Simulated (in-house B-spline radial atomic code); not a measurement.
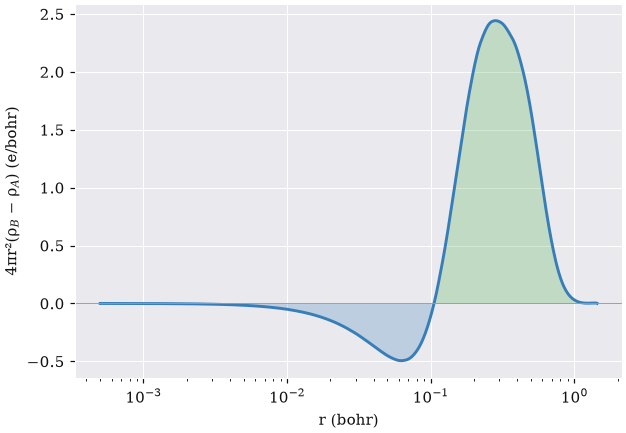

Two charge states of zirconium were computed: Zr²²⁺ in [He] 2s2 2p5 3s2 3p6 3d1 (2p1/2: 2, 2p3/2: 3, 3d3/2: 0.4, 3d5/2: 0.6); Zr²¹⁺ in [He] 2s2 2p5 3s2 3p6 3d2 (2p1/2: 1, 2p3/2: 4, 3d3/2: 0.8, 3d5/2: 1.2). The calculation used an in-house B-spline radial code at this level: Dirac-Hartree-Fock, average of configuration, Fermi nucleus, basis-set limit.

The plot shows the radial density of run B less that of run A; on the logarithmic r axis, areas aren't charges.

> Which run is A and which is B? Where does the charge move?

A is Zr²²⁺ in [He] 2s2 2p5 3s2 3p6 3d1 (2p1/2: 2, 2p3/2: 3, 3d3/2: 0.4, 3d5/2: 0.6); B is Zr²¹⁺ in [He] 2s2 2p5 3s2 3p6 3d2 (2p1/2: 1, 2p3/2: 4, 3d3/2: 0.8, 3d5/2: 1.2). B holds 1.0 electrons more than A where the difference is positive (most at r = 0.28 bohr) and hardly less anywhere, a net change of +1. The energy of B less that of A is −847.5 eV.

Cost: of two timed runs behind this, the shorter took 0.39 s of wall time and the longer 0.41 s, on one thread (processor not recorded).
